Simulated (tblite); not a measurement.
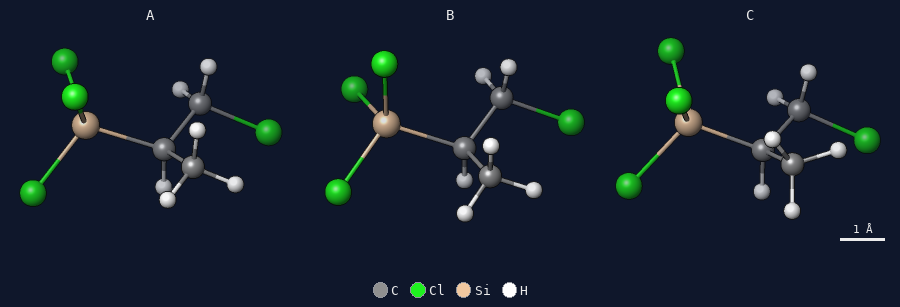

3 geometries from one relaxation of C3H6Cl4Si, in shuffled order. Style: ball-and-stick. Shown from a free direction.

The calculation used GFN2-xTB geometry optimisation, gas phase (tblite). 

Order the frames from highest to lowest energy.

C, A, B. They are steps 0, 61, 120, at +0.539 eV, +0.043 eV relative to the last. The atom that moves furthest after the best rigid fit is a Cl atom (1.11 Å). By element the largest moves are Cl 1.11 Å, H 0.98 Å, C 0.41 Å, Si 0.08 Å. Near-neighbour distances that change, for instance: Cl–Si 2.091 → 2.017 Å, C–Si 1.861 → 1.923 Å, C–H 1.141 → 1.096 Å, C–H 1.120 → 1.087 Å. Bond angles that change, for instance: C–C–H 105.0° → 111.3°, H–C–H 114.8° → 108.5°, Cl–C–H 111.9° → 106.0°. Among other motions, groups turn about C–Si by about 50°, C–C by about 40°. The energy falls by 0.539 eV in 120 geometry steps. Cost: 2.3 s on 1 thread of Arm Neoverse N1, on a shared host.
